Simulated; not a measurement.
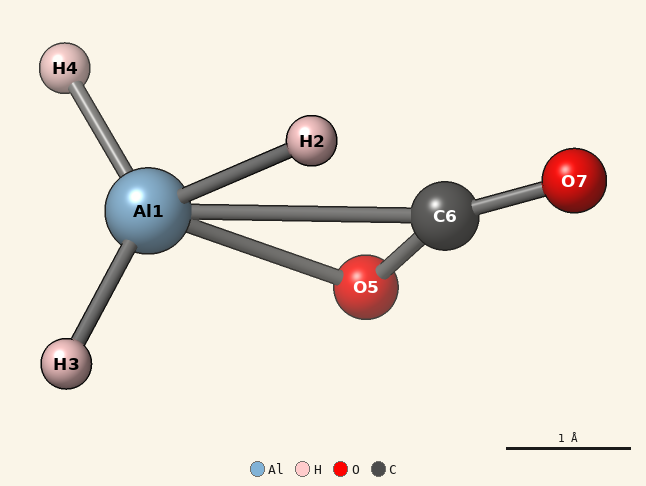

Simulated data, not a measurement (program: the program).

Orthographic view. Distant atoms are faded towards the background colour. Geometry: start.

Write a Z-matrix (Å, degrees) in the order of the atom numbers, with these reference atoms: 2 to 1; 3 to 1, 2; 4 to 1, 3, 2; 5 to 1, 4, 2; 6 to 5, 1, 4; 7 to 6, 5, 1.

```
Al 
H    1   1.672
H    1   1.577   2   111.1
H    1   1.577   3   129.7   2  -145.5
O    1   2.090   4   109.5   2   -76.0
C    5   1.229   1    88.5   4   106.6
O    6   1.169   5   147.8   1   179.8
```

Cost: the PBE0-D4/def2-SVP run behind this (7 atoms in its input) took 35 s on 2 threads of Arm Neoverse V1. The host was shared with other jobs. The program was a development build.
